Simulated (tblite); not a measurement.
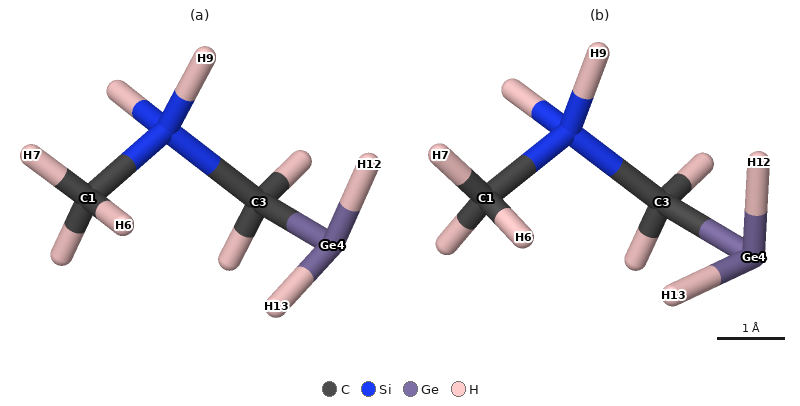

The structure of C2H9GeSi (charge −1) before (left) and after (right) a relaxation, at one scale.

The picture is a stick view, seen from a free direction.

All numbers below come from tblite, GFN2-xTB geometry optimisation, gas phase. 

Question: Summarise the run.

Answer: The energy falls by 126.0 kJ/mol in 70 geometry steps. The largest move after the best rigid fit is that of the Ge atom, 0.37 Å. By element the largest moves are Ge 0.37 Å, H 0.27 Å, Si 0.06 Å, C 0.05 Å. Among the contacts that change: C–Ge 1.952 → 2.115 Å, Ge–H 1.544 → 1.703 Å, C–Si 1.853 → 1.901 Å, H–Si 1.468 → 1.507 Å. Among the angles between lasting bonds that change: H–Ge–H 110.9° → 88.6°, C–Ge–H 109.8° → 94.4°, C–Ge–H 109.1° → 93.8°.

Time and hardware: the GFN2-xTB geometry optimisation behind this (13 atoms in its input) took 0.27 s (wall time) on one thread of Arm Neoverse V2, with a peak memory of 0.18 GiB. The host was shared with other jobs.
